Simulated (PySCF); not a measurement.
# NMR shielding calculation of C₇H₁₁NO

- system: C₇H₁₁NO
- method: GIAO B97-2/6-31G* NMR shielding, non-relativistic, gas phase (PySCF 2.14.0)

The geometry comes from this level: GFN2-xTB. Figures and captions count atoms from 1; the log counts them from 0 in places.

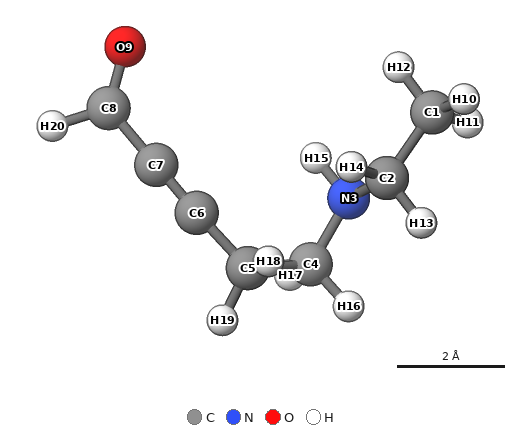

Fig. 1: The structure as given in the input (ball-and-stick view, seen on its broad side; atoms are numbered from 1 in the order of the input).

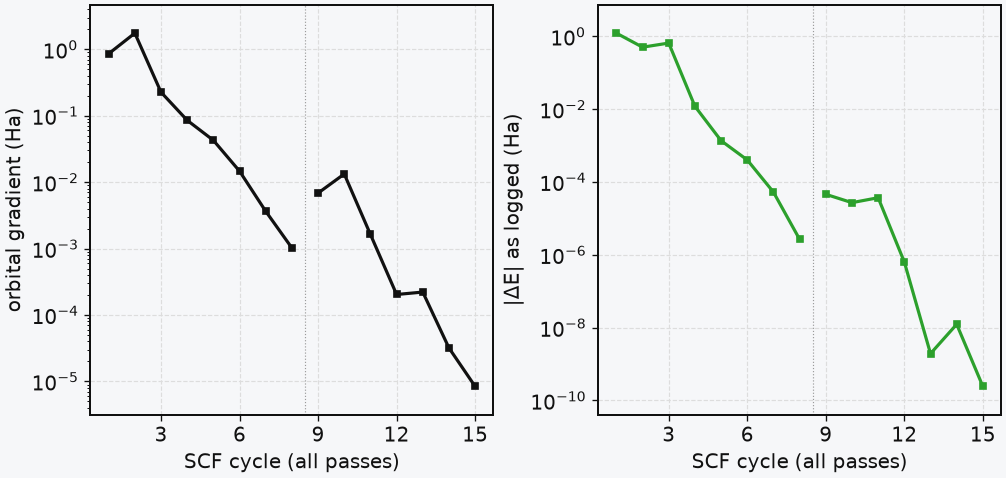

Fig. 2: Convergence of the self-consistent field: orbital gradient and size of the energy change against the SCF cycle. The dotted line marks the change from a coarse to the final integration grid. The first 8 cycles use a coarse grid, the final grid takes over at cycle 9, and the field converges after 15 cycles in all.

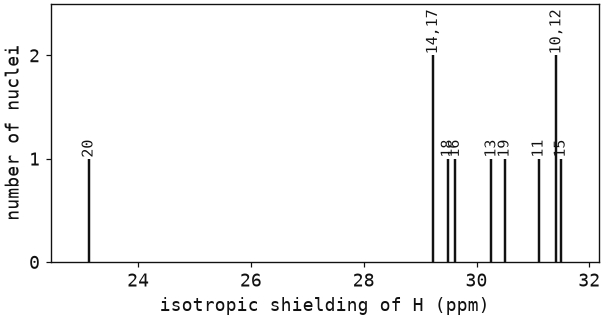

Fig. 3: Isotropic shieldings of the hydrogen nuclei in this fixed geometry, labelled by atom number; shielding grows to the right, so chemical shift grows to the left. The least shielded is H20 (23.1 ppm), the most shielded H15 (31.5 ppm).

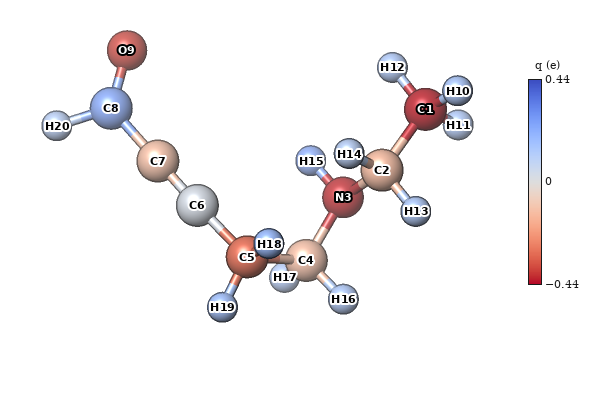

Fig. 4: IAO charges, as the colour of each atom (ball-and-stick view, seen at a tilt; atoms are numbered from 1 in the order of the input). By element: C −0.41 to +0.24, N −0.41, O −0.37 and H +0.10 to +0.24 e.

The input and output of the run follow.

### Input file
```
{"job": {"xc": "B97-2", "basis": "6-31G*", "kind": "nmr", "pop": true}, "charge": 0, "multiplicity": 1}
C     -2.451727     0.847142     1.235754
C     -1.783911     0.000891     0.160596
N     -0.633951    -0.683040     0.721368
C      0.000649    -1.653518    -0.126515
C      0.662650    -1.102676    -1.423134
C      1.642910    -0.098026    -1.109094
C      2.439875     0.746009    -0.778959
C      3.371564     1.754961    -0.407801
O      3.142737     2.680014     0.328970
H     -3.353816     1.310616     0.845008
H     -2.712044     0.225108     2.087555
H     -1.776361     1.630025     1.572916
H     -2.481483    -0.765729    -0.192366
H     -1.525479     0.647651    -0.695800
H      0.043489    -0.004339     1.055287
H     -0.751582    -2.392160    -0.419812
H      0.767490    -2.159125     0.466876
H     -0.106173    -0.657483    -2.060262
H      1.130767    -1.926155    -1.967542
H      4.369246     1.610512    -0.872115
```

The first line tells a small driver script what to run in PySCF; the rest is the geometry in Å.

Launch command:
```bash
OMP_NUM_THREADS=1 python <driver script> task.json out
```

### Log
```
coarse grid: 16576 points
cycle   1  E = -403.0225205295  dE =  1.222e+00  |g| = 8.585e-01  |ddm| = 4.251e+00
cycle   2  E = -402.5196759445  dE =  5.028e-01  |g| = 1.753e+00  |ddm| = 3.919e+00
cycle   3  E = -403.1722294059  dE = -6.526e-01  |g| = 2.264e-01  |ddm| = 3.139e+00
cycle   4  E = -403.1842111333  dE = -1.198e-02  |g| = 8.544e-02  |ddm| = 3.208e-01
cycle   5  E = -403.1855721290  dE = -1.361e-03  |g| = 4.270e-02  |ddm| = 1.031e-01
cycle   6  E = -403.1859742924  dE = -4.022e-04  |g| = 1.466e-02  |ddm| = 4.394e-02
cycle   7  E = -403.1860268989  dE = -5.261e-05  |g| = 3.648e-03  |ddm| = 1.527e-02
cycle   8  E = -403.1860295558  dE = -2.657e-06  |g| = 1.023e-03  |ddm| = 4.441e-03
final grid: 159752 points
cycle   9  E = -403.1034452993  dE = -4.576e-05  |g| = 6.855e-03  |ddm| = 3.972e-02
cycle  10  E = -403.1034182603  dE =  2.704e-05  |g| = 1.329e-02  |ddm| = 2.102e-02
cycle  11  E = -403.1034551941  dE = -3.693e-05  |g| = 1.635e-03  |ddm| = 1.513e-02
cycle  12  E = -403.1034558269  dE = -6.328e-07  |g| = 2.038e-04  |ddm| = 1.723e-03
cycle  13  E = -403.1034558250  dE =  1.930e-09  |g| = 2.217e-04  |ddm| = 3.466e-04
cycle  14  E = -403.1034558373  dE = -1.234e-08  |g| = 3.195e-05  |ddm| = 2.049e-04
cycle  15  E = -403.1034558375  dE = -2.429e-10  |g| = 8.425e-06  |ddm| = 4.002e-05
converged SCF energy = -403.1034558375

GIAO shielding tensors (ppm)
atom      isotropic    diamagn.    paramagn.     s11        s22        s33       span
  0 C      177.761     248.313     -70.552    164.859    174.152    194.272     29.413
  1 C      152.855     245.253     -92.398    135.508    145.503    177.555     42.047
  2 N      223.254     321.703     -98.449    190.965    232.281    246.517     55.552
  3 C      146.579     243.489     -96.910    124.110    145.796    169.832     45.722
  4 C      176.124     253.233     -77.109    156.216    181.090    191.068     34.852
  5 C      103.412     265.654    -162.242     37.709     57.150    215.377    177.667
  6 C      119.219     270.143    -150.924     40.665     47.793    269.200    228.535
  7 C       31.678     246.857    -215.179    -47.890     25.597    117.327    165.216
  8 O     -306.717     403.338    -710.055   -918.546   -411.415    409.811   1328.357
  9 H       31.393      29.911       1.482     27.308     28.875     37.994     10.686
 10 H       31.101      30.253       0.848     27.372     29.301     36.629      9.256
 11 H       31.438      31.423       0.016     27.178     30.492     36.645      9.466
 12 H       30.264      32.015      -1.751     25.652     30.275     34.864      9.212
 13 H       29.215      32.975      -3.761     23.792     30.737     33.115      9.323
 14 H       31.494      35.849      -4.355     23.700     31.848     38.934     15.234
 15 H       29.617      30.969      -1.352     24.822     29.651     34.378      9.556
 16 H       29.240      31.103      -1.864     23.778     28.954     34.988     11.210
 17 H       29.489      31.798      -2.309     26.067     29.027     33.374      7.307
 18 H       30.498      28.857       1.641     25.207     29.302     36.984     11.778
 19 H       23.121      22.243       0.878     20.408     21.645     27.308      6.900
```

### Key numbers

- outcome: converged
- total energy: −403.103456 hartree
- HOMO: −6.09 eV
- LUMO: −1.56 eV
- dipole moment: 3.45 D
- isotropic shielding, C: 31.7 to 177.8 ppm
- isotropic shielding, N: 223.3 ppm
- isotropic shielding, O: −306.7 ppm
- isotropic shielding, H: 23.1 to 31.5 ppm
- hardware: 1 CPU thread, shared host
- wall time: 22 s
- peak memory: 0.75 GiB

Hardware used: one thread of Arm Neoverse V2. The machine was shared with other jobs.
